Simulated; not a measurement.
# ClFGeH5OP: two geometries relaxed

Are the two ends of the reaction (ligand exchange) separate minima, and which lies lower? Each is relaxed from a guess. Meant to form: Ge1–P7, H10–O2; to break: Ge1–O2, H10–P7. The start is a guess near the saddle point, from which both ends are pulled out.

All numbers below are computed with an electronic-structure code (RKS PBE-D4/def2-SVP).

## 1. The system as given

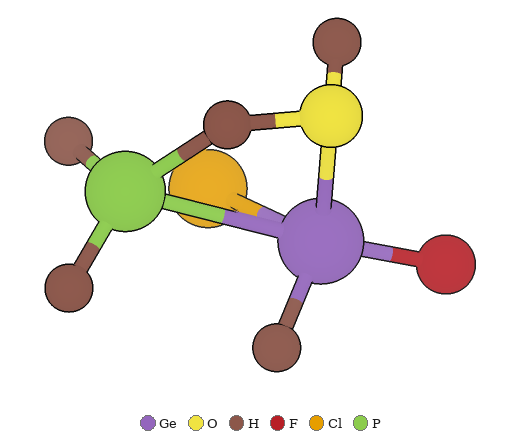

Start, viewed from a chosen angle; germanium purple, oxygen yellow, hydrogen brown, fluorine red, chlorine amber, phosphorus green.

Coordinates:

```xyz
10

Ge    0.0000    0.0000    0.0000
O     0.0000    0.0000    2.1200
H    -0.9095   -0.2814    2.4571
H     1.4616    0.0000   -0.5162
F    -0.7913    1.3709   -0.5594
Cl   -1.0456   -1.8115   -0.7393
P     0.9563   -2.2436    0.8104
H     0.0638   -3.2922    0.4636
H     2.2156   -2.4720    0.1953
H     0.4929   -1.1565    1.9541
```

## 2. A restrained relaxation towards end A

Springs on the bonds that form and break draw the guess towards this end; the thresholds are loose.

The input, input.yaml:

```yaml
crystal:
  periodic: [false, false, false]
  atoms:
    - { symbol: Ge, position_ang: [0.0, 0.0, 0.0] }
    - { symbol: O, position_ang: [0.0, 0.0, 2.12] }
    - { symbol: H, position_ang: [-0.9095, -0.2814, 2.4571] }
    - { symbol: H, position_ang: [1.4616, 0.0, -0.5162] }
    - { symbol: F, position_ang: [-0.7913, 1.3709, -0.5594] }
    - { symbol: Cl, position_ang: [-1.0456, -1.8115, -0.7393] }
    - { symbol: P, position_ang: [0.9563, -2.2436, 0.8104] }
    - { symbol: H, position_ang: [0.0638, -3.2922, 0.4636] }
    - { symbol: H, position_ang: [2.2156, -2.472, 0.1953] }
    - { symbol: H, position_ang: [0.4929, -1.1565, 1.9541] }
basis:
  gaussian: { orbitals: def2-SVP }
hamiltonian:
  xc: pbe
  dispersion: d4
relax:
  f_tol: 0.15
  max_steps: 25
  restrain:
    - { distance: [0, 6], at: 3.47, k: 30.0 }
    - { distance: [9, 1], at: 2.21, k: 30.0 }
    - { distance: [0, 1], at: 1.77, k: 30.0 }
    - { distance: [9, 6], at: 1.42, k: 30.0 }
```

The run is started by

```console
> dft run input.yaml --threads 4 --pin off --max-ram 5120MiB --backend cpu --events-out ev --progress --plain --runs-dir out
```

Log (excerpt; [...] marks lines left out):

```text
Warning: RAYON_NUM_THREADS=4 ignored (pool sized by the plan → 4); use --threads N
[...]
Functional definition: PBE
[...]
1334 factors; their error is unknown
[...]
mean field -83132.48621460 eV, -3055.0625191637 hartree, gradient 6.4e-5 eV, S^2 0.000000; 1 other end points of the search recorded, 0 dependent functions left out
[...]
reference -83132.48624779 eV, -3055.0625203831 hartree; 43, 43 occupied and 78, 78 virtual orbitals, 1334 factors
relax step   1: F+E_penalty+E_count = -83132.76975004 eV  Δ(F+E_penalty+E_count) = +0.000e0 eV  max|allowed force component| = 4.054e0 eV/Å  E_restraint = 28.05226852 eV  max|allowed force component, restraints' pulls added| = 3.016e1 eV/Å  Δτ_max = 0.0000 Å  (48 SCF iters, accepted)
[...]
relax step   8: F+E_penalty+E_count = -83136.73062176 eV  Δ(F+E_penalty+E_count) = -2.182e-2 eV  max|allowed force component| = 6.098e-1 eV/Å  E_restraint = 0.00991455 eV  max|allowed force component, restraints' pulls added| = 4.398e-1 eV/Å  Δτ_max = 0.0722 Å  (28 SCF iters, accepted)
[...]
relax step   9: F+E_penalty+E_count = -83136.74829196 eV  Δ(F+E_penalty+E_count) = -1.767e-2 eV  max|allowed force component| = 6.986e-1 eV/Å  E_restraint = 0.00831691 eV  max|allowed force component, restraints' pulls added| = 3.210e-1 eV/Å  Δτ_max = 0.1425 Å  (29 SCF iters, accepted)
  distance Ge 0 - P 6 = 3.4920 Å
  distance H 9 - O 1 = 2.2114 Å
  distance Ge 0 - O 1 = 1.7741 Å
  distance H 9 - P 6 = 1.4270 Å
[...]
1334 factors; their error is unknown
```

## 3. More of the same log: pulled along the bonds that form and break, towards end A

The log, continued:

```text
mean field -83136.49317472 eV, -3055.2097722318 hartree, gradient 1.3e-5 eV, S^2 0.000000; 0 other end points of the search recorded, 0 dependent functions left out
the calculation of the forces begins
reference -83136.49320787 eV, -3055.2097734502 hartree; 43, 43 occupied and 78, 78 virtual orbitals, 1334 factors
relax step  10: F+E_penalty+E_count = -83136.75374266 eV  Δ(F+E_penalty+E_count) = -5.451e-3 eV  max|allowed force component| = 7.570e-1 eV/Å  E_restraint = 0.00699817 eV  max|allowed force component, restraints' pulls added| = 2.240e-1 eV/Å  Δτ_max = 0.1061 Å  (29 SCF iters, accepted)
  distance Ge 0 - P 6 = 3.4908 Å
  distance H 9 - O 1 = 2.2095 Å
  distance Ge 0 - O 1 = 1.7742 Å
  distance H 9 - P 6 = 1.4239 Å
these checks for a lower state are left out or cut short: starts, cluster_reference, orbital_swaps, neighbouring_geometries, increment
1334 factors; their error is unknown
mean field -83136.49976233 eV, -3055.2100143220 hartree, gradient 5.8e-5 eV, S^2 0.000000; 0 other end points of the search recorded, 0 dependent functions left out
the calculation of the forces begins
reference -83136.49979541 eV, -3055.2100155376 hartree; 43, 43 occupied and 78, 78 virtual orbitals, 1334 factors
relax step  11: F+E_penalty+E_count = -83136.75978929 eV  Δ(F+E_penalty+E_count) = -6.047e-3 eV  max|allowed force component| = 7.231e-1 eV/Å  E_restraint = 0.00689376 eV  max|allowed force component, restraints' pulls added| = 1.289e-1 eV/Å  Δτ_max = 0.0904 Å  (25 SCF iters, accepted)
  distance Ge 0 - P 6 = 3.4906 Å
  distance H 9 - O 1 = 2.2101 Å
  distance Ge 0 - O 1 = 1.7732 Å
  distance H 9 - P 6 = 1.4250 Å
these checks for a lower state are left out or cut short: starts, cluster_reference, orbital_swaps, neighbouring_geometries, increment
1334 factors; their error is unknown
mean field evaluation 96: about -83136.5596 eV, gradient 2.5e-1 eV
mean field -83136.49472172 eV, -3055.2098290830 hartree, gradient 8.6e-6 eV, S^2 0.000000; 0 other end points of the search recorded, 0 dependent functions left out
the calculation of the forces begins
reference -83136.49475467 eV, -3055.2098302939 hartree; 43, 43 occupied and 78, 78 virtual orbitals, 1334 factors
relax step  12: F+E_penalty+E_count = -83136.75358386 eV  Δ(F+E_penalty+E_count) = +6.205e-3 eV  max|allowed force component| = 9.823e-1 eV/Å  E_restraint = 0.00842785 eV  max|allowed force component, restraints' pulls added| = 9.250e-1 eV/Å  Δτ_max = 0.1951 Å  (30 SCF iters, rejected (line search))
  distance Ge 0 - P 6 = 3.4891 Å
  distance H 9 - O 1 = 2.2165 Å
  distance Ge 0 - O 1 = 1.7742 Å
  distance H 9 - P 6 = 1.4317 Å
these checks for a lower state are left out or cut short: starts, cluster_reference, orbital_swaps, neighbouring_geometries, increment
1334 factors; their error is unknown
mean field -83136.50545752 eV, -3055.2102236164 hartree, gradient 6.1e-5 eV, S^2 0.000000; 0 other end points of the search recorded, 0 dependent functions left out
the calculation of the forces begins
reference -83136.50549052 eV, -3055.2102248291 hartree; 43, 43 occupied and 78, 78 virtual orbitals, 1334 factors
relax step  13: F+E_penalty+E_count = -83136.76499551 eV  Δ(F+E_penalty+E_count) = -5.206e-3 eV  max|allowed force component| = 6.182e-1 eV/Å  E_restraint = 0.00668765 eV  max|allowed force component, restraints' pulls added| = 9.791e-2 eV/Å  Δτ_max = 0.0935 Å  (25 SCF iters, accepted)
  distance Ge 0 - P 6 = 3.4897 Å
  distance H 9 - O 1 = 2.2115 Å
  distance Ge 0 - O 1 = 1.7737 Å
  distance H 9 - P 6 = 1.4264 Å
these checks for a lower state are left out or cut short: starts, cluster_reference, orbital_swaps, neighbouring_geometries, increment
1334 factors; their error is unknown
mean field -83136.50906002 eV, -3055.2103560058 hartree, gradient 8.5e-5 eV, S^2 0.000000; 0 other end points of the search recorded, 0 dependent functions left out
the calculation of the forces begins
reference -83136.50909291 eV, -3055.2103572146 hartree; 43, 43 occupied and 78, 78 virtual orbitals, 1334 factors
relax step  14: F+E_penalty+E_count = -83136.76795811 eV  Δ(F+E_penalty+E_count) = -2.963e-3 eV  max|allowed force component| = 5.246e-1 eV/Å  E_restraint = 0.00701937 eV  max|allowed force component, restraints' pulls added| = 3.057e-1 eV/Å  Δτ_max = 0.0975 Å  (25 SCF iters, accepted)
  distance Ge 0 - P 6 = 3.4892 Å
  distance H 9 - O 1 = 2.2129 Å
  distance Ge 0 - O 1 = 1.7745 Å
  distance H 9 - P 6 = 1.4284 Å
these checks for a lower state are left out or cut short: starts, cluster_reference, orbital_swaps, neighbouring_geometries, increment
1334 factors; their error is unknown
mean field -83136.51224216 eV, -3055.2104729476 hartree, gradient 5.0e-5 eV, S^2 0.000000; 0 other end points of the search recorded, 0 dependent functions left out
the calculation of the forces begins
reference -83136.51227503 eV, -3055.2104741552 hartree; 43, 43 occupied and 78, 78 virtual orbitals, 1334 factors
relax step  15: F+E_penalty+E_count = -83136.77094973 eV  Δ(F+E_penalty+E_count) = -2.992e-3 eV  max|allowed force component| = 5.692e-1 eV/Å  E_restraint = 0.00665084 eV  max|allowed force component, restraints' pulls added| = 2.077e-1 eV/Å  Δτ_max = 0.0342 Å  (26 SCF iters, accepted)
  distance Ge 0 - P 6 = 3.4891 Å
  distance H 9 - O 1 = 2.2121 Å
  distance Ge 0 - O 1 = 1.7742 Å
  distance H 9 - P 6 = 1.4274 Å
these checks for a lower state are left out or cut short: starts, cluster_reference, orbital_swaps, neighbouring_geometries, increment
1334 factors; their error is unknown
mean field -83136.51480172 eV, -3055.2105670095 hartree, gradient 6.4e-5 eV, S^2 0.000000; 0 other end points of the search recorded, 0 dependent functions left out
the calculation of the forces begins
reference -83136.51483462 eV, -3055.2105682187 hartree; 43, 43 occupied and 78, 78 virtual orbitals, 1334 factors
relax step  16: F+E_penalty+E_count = -83136.77391611 eV  Δ(F+E_penalty+E_count) = -2.966e-3 eV  max|allowed force component| = 6.470e-1 eV/Å  E_restraint = 0.00646885 eV  max|allowed force component, restraints' pulls added| = 6.143e-2 eV/Å  Δτ_max = 0.0905 Å  (25 SCF iters, accepted)
  distance Ge 0 - P 6 = 3.4888 Å
  distance H 9 - O 1 = 2.2129 Å
  distance Ge 0 - O 1 = 1.7738 Å
  distance H 9 - P 6 = 1.4275 Å
1334 factors; their error is unknown
mean field evaluation 128: about -83136.5269 eV, gradient 5.1e0 eV
mean field -83136.51480172 eV, -3055.2105670095 hartree, gradient 6.4e-5 eV, S^2 0.000000; 1 other end points of the search recorded, 0 dependent functions left out
the calculation of the forces begins
reference -83136.51483462 eV, -3055.2105682187 hartree; 43, 43 occupied and 78, 78 virtual orbitals, 1334 factors
Total energy: -83136.77394901 eV, -3055.2200904969 hartree
Atom 0 at    -0.186289    -0.071578     0.068953 Å, force    -0.221114     0.422357    -0.284645 eV/Å
Atom 1 at    -0.196004     0.077856     1.836439 Å, force    -0.089709     0.064352     0.135907 eV/Å
Atom 2 at    -1.102260     0.228288     2.173673 Å, force     0.061435     0.004406    -0.016436 eV/Å
Atom 3 at     1.215279    -0.342619    -0.474264 Å, force     0.009448     0.009815    -0.003491 eV/Å
Atom 4 at    -0.710158     1.482381    -0.553691 Å, force    -0.024459    -0.010086    -0.000645 eV/Å
Atom 5 at    -1.721756    -1.441169    -0.611031 Å, force    -0.025683     0.020080    -0.012093 eV/Å
Atom 6 at     1.430557    -2.950963     1.194348 Å, force     0.351576    -0.647036     0.080618 eV/Å
Atom 7 at     0.445523    -2.880937     0.150852 Å, force    -0.002243     0.010512     0.018325 eV/Å
Atom 8 at     2.377933    -2.139763     0.478298 Å, force     0.005712     0.011996     0.011591 eV/Å
Atom 9 at     0.890975    -1.847794     1.922022 Å, force    -0.064962     0.113604     0.070869 eV/Å
Dipole moment:     0.020880     0.013015     0.113171 e Å
```

Wall time 28 s (4 threads of Arm Neoverse V2, shared host); peak memory 0.19 GiB.

Relaxation path:

```
step  energy from step 1 (eV)  largest force component (eV/Å)
   1                   0.0000                          4.0538
   2                  -0.5325                          5.2184
   3                  -1.3050                          5.2561
   4                  -2.3463                          4.0762
   5                  -3.4068                          1.8933
   6                  -3.7475                          1.0890
   7                  -3.9390                          0.4717
   8                  -3.9609                          0.6098
   9                  -3.9785                          0.6986
  10                  -3.9840                          0.7570
  11                  -3.9900                          0.7231
 12x                  -3.9838                          0.9823
  13                  -3.9952                          0.6182
  14                  -3.9982                          0.5246
  15                  -4.0012                          0.5692
  16                  -4.0042                          0.6470
```

Step 1 is the start. 1 step was tried and not accepted (12; marked x where the table lists them). Energies and forces in the table leave out the springs, which the log lists apart; the run stops on the force with the springs' pull added.

After: Bond lengths: Ge1–O2 1.774 Å, O2–H3 0.979 Å, Ge1–H4 1.527 Å, Ge1–F5 1.754 Å, Ge1–Cl6 2.167 Å, P7–H8 1.437 Å, P7–H9 1.438 Å, P7–H10 1.427 Å. Angles: Ge1–O2–H3 111.2°, O2–Ge1–H4 112.0°, O2–Ge1–F5 106.1°, O2–Ge1–Cl6 111.2°, H4–Ge1–F5 107.8°, H4–Ge1–Cl6 115.2°, F5–Ge1–Cl6 103.7°, H8–P7–H9 93.6°, H8–P7–H10 94.2°, H9–P7–H10 93.8°.

Pairs that crossed the distance rule for bonds on the way: moved apart Ge1–P7.

## 4. Pulling towards end B

Springs on the bonds that form and break draw the guess towards this end; the thresholds are loose.

input.yaml: that of step 2 with these lines changed.

```diff
@@ -22,5 +22,5 @@
   restrain:
-    - { distance: [0, 6], at: 3.47, k: 30.0 }
-    - { distance: [9, 1], at: 2.21, k: 30.0 }
-    - { distance: [0, 1], at: 1.77, k: 30.0 }
-    - { distance: [9, 6], at: 1.42, k: 30.0 }
+    - { distance: [0, 6], at: 2.27, k: 30.0 }
+    - { distance: [9, 1], at: 1.01, k: 30.0 }
+    - { distance: [0, 1], at: 2.97, k: 30.0 }
+    - { distance: [9, 6], at: 2.62, k: 30.0 }
```

The run is started by

```console
> dft run input.yaml --threads 4 --pin off --max-ram 5120MiB --backend cpu --events-out ev --progress --plain --runs-dir out
```

Log (excerpt; [...] marks lines left out):

```text
Warning: RAYON_NUM_THREADS=4 ignored (pool sized by the plan → 4); use --threads N
[...]
[... 1 set-up line as earlier in the session ...]
[...]
1334 factors; their error is unknown
[...]
mean field -83132.48621460 eV, -3055.0625191637 hartree, gradient 6.4e-5 eV, S^2 0.000000; 1 other end points of the search recorded, 0 dependent functions left out
[...]
reference -83132.48624779 eV, -3055.0625203831 hartree; 43, 43 occupied and 78, 78 virtual orbitals, 1334 factors
[...]
relax step  11: F+E_penalty+E_count = -83136.52014093 eV  Δ(F+E_penalty+E_count) = -6.082e-2 eV  max|allowed force component| = 1.125e0 eV/Å  E_restraint = 0.00895789 eV  max|allowed force component, restraints' pulls added| = 1.118e0 eV/Å  Δτ_max = 0.1933 Å  (27 SCF iters, accepted)
  distance Ge 0 - P 6 = 2.2914 Å
  distance H 9 - O 1 = 1.0063 Å
  distance Ge 0 - O 1 = 2.9806 Å
  distance H 9 - P 6 = 2.6239 Å
[...]
```

(Continued in part 2 of 3.)
